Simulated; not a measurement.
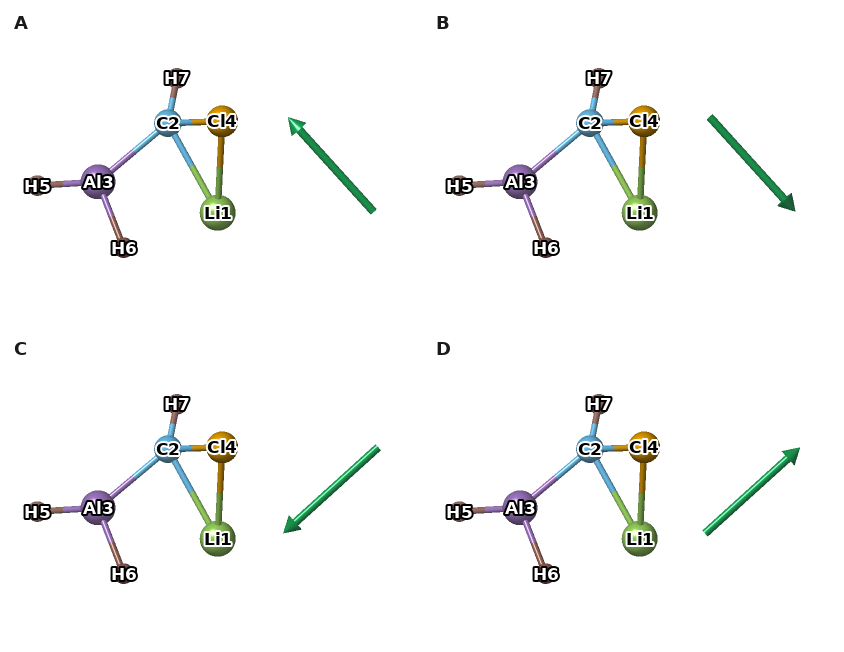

The same molecule four times, each with an arrow. Computed geometry: PBE0-D4/def2-TZVP optimisation. No frequency run is at hand to confirm it as a minimum. Properties computed with RKS PBE0-D4/def2-TZVP.

### Which arrow points along the dipole moment, from the negative to the positive end?

B. The dipole moment is 3.55 D; it points from the side of H5 to the side of Li1 (the outermost atoms at the two ends).

Cost: the PBE0-D4/def2-TZVP run behind this (7 atoms in its input) needed 18 s of wall time on 2 threads of Arm Neoverse V2. The host was shared, and the program was a development build.
